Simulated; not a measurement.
## Al(111) / 4.5 Å / 7 layers Cd(0001) / 5.5 Å / Al(111): current against voltage

Does scattering inside the middle film matter for Al(111) / 4.5 Å / 7 layers Cd(0001) / 5.5 Å / Al(111)?

Main program and level: unnamed code; plane-wave DFT, PBE, PAW files; density and current solved under bias between two reservoirs (Landauer), atoms on ideal sites; PAW set soft_1.

### 1. Set-up

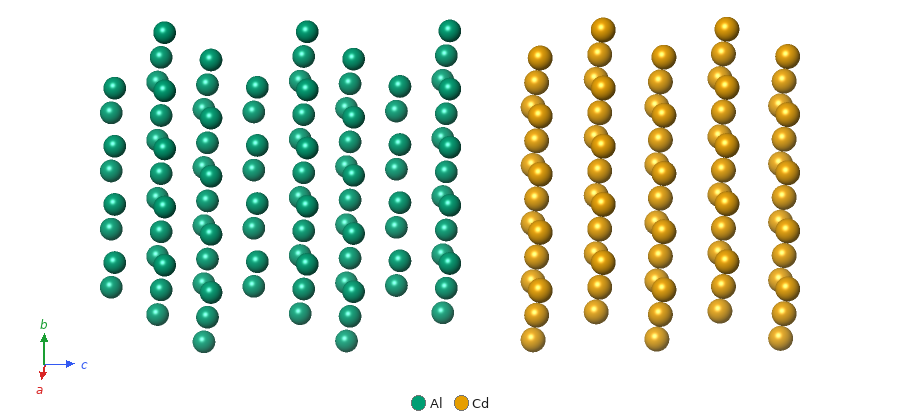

The cell as given, in part (aluminium teal, cadmium orange). Drawn is a stretch of 33 Å of the 75 Å that the atoms span along c, seen along the normal of the bc plane, with neighbouring cells across it.

The cell holds 29 atoms: 22 Al and 7 Cd. Cell: a = 2.862 Å, b = 2.862 Å, c = 88.995 Å, α = 90.0°, β = 90.0°, γ = 120.0°. It derives from Al and Cd. Regions: left lead, 11 atoms (11 Al); right lead, 11 atoms (11 Al); film, 7 atoms (7 Cd). Vacuum lies along c.

### 2. With a voltage probe of 25 meV

The density is solved on a 8×8 mesh with one point along the slab's normal, since vacuum closes the cell; the transmission takes a finer 14×14 mesh, because tunnelling weighs small parts of the zone. The current is taken at 300 K, and the energy step of 0.036 eV resolves that Fermi function; the density is filled with the wider smearing of 0.1 eV, which the coarser mesh needs. The outer part of each lead acts as a reservoir. The middle film gets a voltage probe: a level width of 0.025 eV and a Fermi level of its own, at which no net current enters it.

Input file input.yaml:

```yaml
crystal:
  lattice:
    - [2.862347037, 0.0, 0.0]
    - [-1.4311735185, 2.4788652485, 0.0]
    - [0.0, 0.0, 88.9949400044]
  atoms:
    - { symbol: Al, position: [0.0, 0.0, 0.0786561573] }
    - { symbol: Al, position: [0.3333333333, 0.6666666667, 0.1049171624] }
    - { symbol: Al, position: [0.6666666667, 0.3333333333, 0.1311781674] }
    - { symbol: Al, position: [0.0, 0.0, 0.1574391725] }
    - { symbol: Al, position: [0.3333333333, 0.6666666667, 0.1837001775] }
    - { symbol: Al, position: [0.6666666667, 0.3333333333, 0.2099611826] }
    - { symbol: Al, position: [0.0, 0.0, 0.2362221876] }
    - { symbol: Al, position: [0.3333333333, 0.6666666667, 0.2624831927] }
    - { symbol: Al, position: [0.6666666667, 0.3333333333, 0.2887441977] }
    - { symbol: Al, position: [0.0, 0.0, 0.3150052028] }
    - { symbol: Al, position: [0.3333333333, 0.6666666667, 0.3412662078] }
    - { symbol: Cd, position: [0.6666666667, 0.3333333333, 0.3918308804] }
    - { symbol: Cd, position: [0.3333333333, 0.6666666667, 0.4260144879] }
    - { symbol: Cd, position: [0.6666666667, 0.3333333333, 0.4601980955] }
    - { symbol: Cd, position: [0.3333333333, 0.6666666667, 0.494381703] }
    - { symbol: Cd, position: [0.6666666667, 0.3333333333, 0.5285653106] }
    - { symbol: Cd, position: [0.3333333333, 0.6666666667, 0.5627489182] }
    - { symbol: Cd, position: [0.6666666667, 0.3333333333, 0.5969325257] }
    - { symbol: Al, position: [0.0, 0.0, 0.6587337922] }
    - { symbol: Al, position: [0.3333333333, 0.6666666667, 0.6849947972] }
    - { symbol: Al, position: [0.6666666667, 0.3333333333, 0.7112558023] }
    - { symbol: Al, position: [0.0, 0.0, 0.7375168073] }
    - { symbol: Al, position: [0.3333333333, 0.6666666667, 0.7637778124] }
    - { symbol: Al, position: [0.6666666667, 0.3333333333, 0.7900388174] }
    - { symbol: Al, position: [0.0, 0.0, 0.8162998225] }
    - { symbol: Al, position: [0.3333333333, 0.6666666667, 0.8425608275] }
    - { symbol: Al, position: [0.6666666667, 0.3333333333, 0.8688218326] }
    - { symbol: Al, position: [0.0, 0.0, 0.8950828376] }
    - { symbol: Al, position: [0.3333333333, 0.6666666667, 0.9213438427] }
kpoints:
  mp_grid: { grid: [8, 8, 1] }
hamiltonian:
  xc: pbe
  pseudopotentials: { kind: paw, paw: { folder: soft_1 } }
scf:
  occupations: { method: fermi_dirac, width: 0.1 }
  max_iter: 80
output:
  current_voltage:
    leads: [[4, 5], [22, 23]]
    bias: [0.5]
    kmesh: [14, 14]
    de: 0.036
    electrode_ends: [10, 18]
    voltage_probe: { sites: [11, 17], broadening: 0.025 }
  write_potential: true
  write_density: true
  volumetric_format: npy
```

Started as:

```bash
$ dft run input.yaml --threads 4 --pin off --max-ram 15360MiB --backend cpu --events-out ev --progress --plain --runs-dir out
```

Numbers of over 12 decimals in the logs are rounded to 6 here.

The log of the run:

```text
Engine: dft, aarch64-unknown-linux-gnu
Pseudopotentials: kind: paw
Pseudopotential: Al, paw, valence charge 3, recommended cutoff 420 eV (normal), soft_1/Al.paw
Pseudopotential: Cd, paw, valence charge 20, recommended cutoff 420 eV (normal), soft_1/Cd.paw
Functional definition: PBE
  parameter kappa = 0.804
  parameter beta = 0.066725
  exchange = pbe_x(kappa = kappa, mu = beta*pi^2/3)
  correlation = pbe_c(beta = beta)
Crystal: 29 atoms, lattice volume = 631.452 Å³
Basis set: ecut = 420 eV, 12405 PW (Γ)
Bands: 132, of which v1, the nominal top of the filled ones, is band 103 counted from 1 (102 counted from 0)
Symmetry: 6 space group operations
Space group: P3m1 (ITA 156), of the structure as read, at distance tolerance 8.6e-5 Å
k-points: 10 of 64 (time reversal used)
Non-local potential: Al, projectors of the file, l = 0: 2, l = 1: 2, l = 2: 1
Non-local potential: Cd, projectors of the file, l = 0: 3, l = 1: 2, l = 2: 2, l = 3: 1
PAW form: soft (Blöchl's): semilocal exchange-correlation on the pseudo side does not see the compensation charge
PAW one-centre angular grid: Al, 110 points (default); XC on 64 Gauss nodes
PAW one-centre angular grid: Cd, 590 points (default); XC on 64 Gauss nodes
Initial wavefunctions: pseudopotential atomic-orbital guess
Functional: x = pbe(κ = 0.804, μ = 0.219515), c = pbe(β = 0.066725)
SCF iter   1: F=—  HF=-69615.187262 eV  |F-HF|=—  |Δ(HF+E_count)|=         —  Δρ=3.35e-2  dr2=2.80e3  ethr=3.10e-3  ⟨swp⟩=13.6  Hψ=7155  notcnv=0  defer=28
preconditioner: auto → LDOS  [metal: Δε(μ)=0.007 eV  Ē_g=7.875 eV  σ=0.100 eV  W_gap=0.02  n_scr=64 (ndim 8)  ℏωp=18.1 eV  f_vac=0.132  D(μ)=13.45/eV (n_scr^D=54)  β→1.0]
SCF iter   2: F=—  HF=-69605.357654 eV  |F-HF|=—  |Δ(HF+E_count)|=    9.83e0  Δρ=1.61e-2  dr2=3.48e1  ethr=3.10e-3  ⟨swp⟩=7.4  Hψ=3677  notcnv=0  defer=83
SCF iter   3: F=—  HF=-69605.616905 eV  |F-HF|=—  |Δ(HF+E_count)|=   2.59e-1  Δρ=2.05e-2  dr2=3.53e0  ethr=3.10e-3  ⟨swp⟩=7.6  Hψ=4079  notcnv=0  defer=84
SCF iter   4: F=—  HF=-69604.804804 eV  |F-HF|=—  |Δ(HF+E_count)|=   8.12e-1  Δρ=2.47e-3  dr2=1.87e0  ethr=1.71e-3  ⟨swp⟩=4.2  Hψ=3055  notcnv=0  defer=84
SCF iter   5: F=—  HF=-69604.783856 eV  |F-HF|=—  |Δ(HF+E_count)|=   2.09e-2  Δρ=7.64e-4  dr2=3.01e-2  ethr=9.07e-4  ⟨swp⟩=2.5  Hψ=1415  notcnv=0  defer=82
SCF iter   6: F=—  HF=-69604.780616 eV  |F-HF|=—  |Δ(HF+E_count)|=   3.24e-3  Δρ=3.02e-4  dr2=3.67e-3  ethr=1.46e-5  ⟨swp⟩=2.8  Hψ=2081  notcnv=0  defer=82
SCF iter   7: F=—  HF=-69604.780340 eV  |F-HF|=—  |Δ(HF+E_count)|=   2.76e-4  Δρ=1.39e-4  dr2=5.02e-4  ethr=1.78e-6  ⟨swp⟩=2.2  Hψ=1948  notcnv=0  defer=82
SCF iter   8: F=—  HF=-69604.780311 eV  |F-HF|=—  |Δ(HF+E_count)|=   2.82e-5  Δρ=4.70e-5  dr2=1.79e-4  ethr=2.44e-7  ⟨swp⟩=2.0  Hψ=2077  notcnv=0  defer=82
SCF iter   9: F=—  HF=-69604.780318 eV  |F-HF|=—  |Δ(HF+E_count)|=   6.81e-6  Δρ=2.02e-5  dr2=8.24e-6  ethr=8.71e-8  ⟨swp⟩=2.1  Hψ=1739  notcnv=0  defer=82
SCF iter  10: F=—  HF=-69604.780396 eV  |F-HF|=—  |Δ(HF+E_count)|=   7.77e-5  Δρ=4.83e-6  dr2=7.45e-7  ethr=4.00e-9  ⟨swp⟩=2.6  Hψ=2070  notcnv=0  defer=82
SCF iter  11: F=—  HF=-69604.780396 eV  |F-HF|=—  |Δ(HF+E_count)|=   8.46e-8  Δρ=2.97e-6  dr2=2.72e-7  ethr=4.85e-11  ⟨swp⟩=45.6  Hψ=8036  notcnv=0
SCF iter  12: F=-69604.780396 eV  HF=-69604.780396 eV  |F-HF|=4.78e-8  |Δ(HF+E_count)|=   2.93e-8  Δρ=1.03e-6  dr2=4.94e-8  ethr=4.85e-11  ⟨swp⟩=4.2  Hψ=2931  notcnv=0
SCF 1 converged in 12 iterations: F = -69604.780396 eV  dr2 = 4.94e-8
  greatest PAW one-centre occupation: 1.000 electrons in one spin orbital (limit 2), on the Cd atom at site 16 (counted from 0), in its partial waves of l = 0
bias +0 V, iteration  1: dr2 2.99e-1 eV, mean Fermi level 7.3348 eV
bias +0 V, iteration  2: dr2 1.26e-2 eV, mean Fermi level 7.3310 eV
bias +0 V, iteration  3: dr2 1.91e-4 eV, mean Fermi level 7.3317 eV
bias +0 V, iteration  4: dr2 1.68e-5 eV, mean Fermi level 7.3318 eV
bias +0 V, iteration  5: dr2 1.72e-6 eV, mean Fermi level 7.3318 eV
bias +0 V, iteration  6: dr2 2.73e-7 eV, mean Fermi level 7.3319 eV
bias +0 V, iteration  7: dr2 4.96e-8 eV, mean Fermi level 7.3319 eV
transmission: 144 of 1368 steps passed
transmission: 274 of 1368 steps passed
[...]
transmission: 1368 of 1368 steps passed
bias +0.5 V, iteration  1: dr2 2.29e2 eV, mean Fermi level 7.2995 eV
bias +0.5 V, iteration  2: dr2 2.43e1 eV, mean Fermi level 7.2916 eV
bias +0.5 V, iteration  3: dr2 2.39e-1 eV, mean Fermi level 7.2868 eV
bias +0.5 V, iteration  4: dr2 3.52e-3 eV, mean Fermi level 7.2887 eV
bias +0.5 V, iteration  5: dr2 2.87e-4 eV, mean Fermi level 7.2887 eV
bias +0.5 V, iteration  6: dr2 1.27e-5 eV, mean Fermi level 7.2890 eV
bias +0.5 V, iteration  7: dr2 1.75e-6 eV, mean Fermi level 7.2890 eV
bias +0.5 V, iteration  8: dr2 1.10e-7 eV, mean Fermi level 7.2890 eV
bias +0.5 V, iteration  9: dr2 2.27e-8 eV, mean Fermi level 7.2890 eV
transmission: 144 of 1368 steps passed
transmission: 274 of 1368 steps passed
[...]
transmission: 1368 of 1368 steps passed
bias +0.5 V, iteration  1: dr2 2.07e-1 eV, mean Fermi level 7.2940 eV
bias +0.5 V, iteration  2: dr2 4.35e-3 eV, mean Fermi level 7.2935 eV
bias +0.5 V, iteration  3: dr2 4.01e-4 eV, mean Fermi level 7.2935 eV
bias +0.5 V, iteration  4: dr2 2.27e-6 eV, mean Fermi level 7.2934 eV
bias +0.5 V, iteration  5: dr2 3.86e-7 eV, mean Fermi level 7.2934 eV
bias +0.5 V, iteration  6: dr2 1.15e-7 eV, mean Fermi level 7.2934 eV
bias +0.5 V, iteration  7: dr2 1.69e-8 eV, mean Fermi level 7.2934 eV
transmission: 144 of 1368 steps passed
transmission: 274 of 1368 steps passed
[...]
transmission: 1368 of 1368 steps passed
bias +0.5 V, iteration  1: dr2 6.51e-2 eV, mean Fermi level 7.2906 eV
bias +0.5 V, iteration  2: dr2 2.56e-3 eV, mean Fermi level 7.2909 eV
bias +0.5 V, iteration  3: dr2 7.84e-4 eV, mean Fermi level 7.2909 eV
bias +0.5 V, iteration  4: dr2 6.06e-5 eV, mean Fermi level 7.2909 eV
bias +0.5 V, iteration  5: dr2 2.11e-6 eV, mean Fermi level 7.2909 eV
bias +0.5 V, iteration  6: dr2 1.24e-7 eV, mean Fermi level 7.2909 eV
bias +0.5 V, iteration  7: dr2 1.69e-7 eV, mean Fermi level 7.2909 eV
bias +0.5 V, iteration  8: dr2 9.41e-9 eV, mean Fermi level 7.2909 eV
transmission: 144 of 1368 steps passed
transmission: 274 of 1368 steps passed
[...]
transmission: 1368 of 1368 steps passed
WARN: The output density's exchange-correlation potential varies sharply where the density is thin. Do not read a vacuum level from v_tot or v_xc, or from such a field of the output density. On a cell that repeats whose density bears no net charge and no dipole along the vacuum's axis use v_es (v_loc + v_h of the components); under efield.dipole_correction with no amplitude use v_es + v_field, which holds any externa [...]
SCF converged after 12 iterations
Free energy (F): -69604.780396 eV
Harris-Foulkes:  -69604.780396 eV  (|F-HF|=4.78e-8)
Internal energy: -69604.379656 eV  (E = F + TS)
E sigma→0 (E₀):  -69604.580026 eV
Entropy (-TS):   -0.400740 eV (-13.819 meV/atom)
Fermi energy:    7.320476 eV
--- Per-component energies (eV) ---
  E_band       = -3605.224801
  E_kinetic    = 3574.615078
  E_local      = -1651988.228820  (includes V_loc(G=0)·N_el)
  E_nonlocal   = 1045.820199
  E_hartree    = 824867.044806
  E_xc         = -1927.227136
  E_vxc        = -2017.407098  (∫ρ·V_xc dr)
  E_paw        = -39006.712909  (= ΣΔE_a)
  E_vpaw       = -3953.825371  (= ΣTr[D̂ρ^β])
  E_aug_tail   = 0.002183  (compensation charges beyond the density's cutoff)
  E_ewald      = 793830.306942
  E_smearing   = -0.400740  (= −TS)
  E_closure    = 0.000000  (closes the sum)
  Σ components = -69604.780396   (vs F -69604.780396, Δ=0.00e0)
--- Band table (eV; the first three rows and the last of 10) ---
  k-point 0: bands = [... 99 lower, 5.8173, 6.8246, 7.0035, 7.1802, 8.1677, 8.3037, 8.6502, 9.4726, ... 25 higher]
  k-point 1: bands = [... 99 lower, 6.2222, 7.2220, 7.3486, 7.5905, 8.5294, 8.6454, 9.0596, 9.8128, ... 25 higher]
  k-point 2: bands = [... 99 lower, 7.5243, 8.2107, 8.2604, 8.7716, 9.1011, 9.1586, 9.5248, 9.5550, ... 25 higher]
  k-point 9: bands = [... 99 lower, 6.6966, 6.6994, 6.7908, 6.7925, 7.0299, 7.0320, 7.0958, 7.0994, ... 25 higher]
--- Current–voltage curve ---
  leads      : [4, 5] from 7.00 to 30.37 and [22, 23] from 58.62 to 81.99 Å, reservoirs outside 21.87 and 67.12
  electrodes : end at 30.37 and 58.62 Å
  density    : 185 bands, filled at a thermal energy of 1.000e-1 eV; current at 300 K
  bias (V)   current (A)   every other point   every other energy   edges, levels   drop (V)   electrons moved   misfit (meV)   iterations
        +0      0.0000e0            0.0000e0             0.0000e0        0.0000e0     +0.000            0.00e0           12.3   7
      +0.5     1.0597e-6           9.2627e-7            1.0594e-6      3.3618e-11     +0.491           6.37e-3           13.7   24
  At 0 V the conductance is 1.7505e-6 S, 2.4671e13 S/m².
```

It took 6.9 min on 4 threads of Arm Neoverse V1, shared host; peak memory 2.8 GiB.

Reading the cycles: dr2 is the Hartree energy of the density residual (eV), the measure of convergence; HF is the Harris–Foulkes estimate of the energy, which meets the free energy F at convergence.

Numbers from this step:

| Property | Result |
| --- | --- |
| free energy | -69604.7804 eV |
| energy at zero smearing | -69604.5800 eV |
| Fermi energy | 7.320 eV |
| conductance at 0 V | 2.47e13 S/m² |
| conductance at 0 V per cell | 0.02259 G₀ |
| current at 0.5 V | 1.06e-6 A |
| voltage drop at 0.5 V | 0.4907 V |
| cell area | 7.095 Å² |
| I/V at the lowest positive bias, per cell | 0.02735 G₀ |

Cell area 7.095 Å². Current through one cell, I against bias:

```csv
bias (V),"current through one cell, I (μA)"
0.000,0
0.500,1.06
```

Curves for up to five of the biases; the window between the two Fermi levels is ±V/2. Table of transmission per spin, zone mean by energy, zero at the mean Fermi level; read off at these points:

```csv
energy (eV),0 V,0.5 V
-0.540,-,0.0120
-0.432,-,0.0207
-0.288,0.0186,0.00969
-0.216,0.0214,0.0135
-0.180,0.0205,0.0173
-0.072,0.0140,0.0229
0.000,0.0154,0.0214
0.072,0.0232,0.0168
0.180,0.0333,0.0190
0.288,0.0417,0.0345
0.432,-,0.0487
0.540,-,0.0267
```

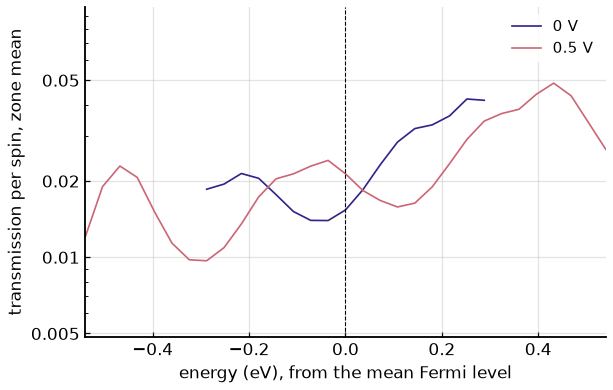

Transmission per spin, zone mean, plotted against energy.

The open channels of the leads at 0 V, zone mean by energy, zero at the Fermi level:

```csv
energy (eV),channels left,channels right
-0.288,1.20,1.20
-0.252,1.26,1.26
-0.216,1.26,1.26
-0.180,1.26,1.26
-0.144,1.29,1.29
-0.108,1.35,1.35
-0.072,1.35,1.35
-0.036,1.44,1.44
0.000,1.38,1.38
0.036,1.38,1.38
0.072,1.38,1.38
0.108,1.32,1.32
0.144,1.35,1.35
0.180,1.41,1.41
0.216,1.38,1.38
0.252,1.44,1.44
0.288,1.44,1.44
```

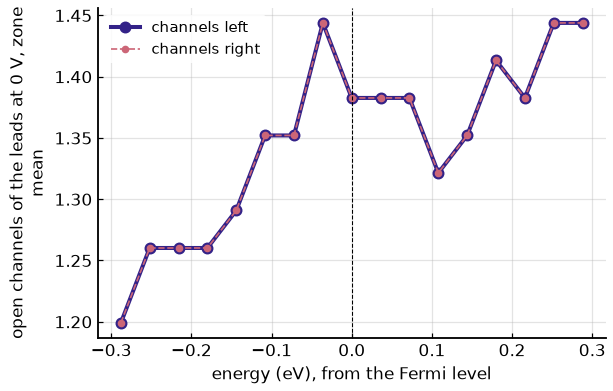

Open channels of the leads at 0 V, zone mean, plotted against energy.

Hartree potential energy less that at 0 V, planar mean, 0.5 V against z:

```csv
z (Å),"Hartree potential energy less that at 0 V, planar mean, 0.5 V (eV)"
0,-0.0556
5,0.183
10,0.208
15,0.206
20,0.205
25,0.205
30,0.205
35,0.136
40,0.128
45,0.129
50,0.127
55,0.0505
60,-0.287
65,-0.287
70,-0.283
75,-0.293
80,-0.288
85,-0.246
```

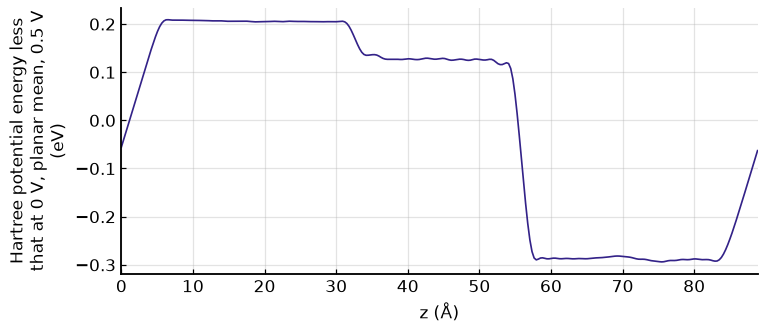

Hartree potential energy less that at 0 V, planar mean, 0.5 V against z.

The biased cycles converged, and the potential of a lead differs from one period to the next by at most 14 meV, within some hundredths of an eV as wanted.

By hand: at 0.5 V the transmission averages 0.0193 per spin between −V/2 and V/2, so I ≈ G0 T V = 7.748×10⁻⁵ S × 0.0193 × 0.5 V = 7.5e-7 A, against 1.1e-6 A from the program's sum. The listed transmission is the coherent part alone; the rest of the current passes by way of the voltage probe.

(Continued in part 2 of 2.)

[Logs are printed without paths, hosts, clocks, repeated set-up lines and the standing remarks that a program may print on its own settings, such as how far it seeks lower states.]

[Hosts, paths, dates, database ids (printed as entryN), source tags and the programs' standing remarks are cut or masked in the printed files.]
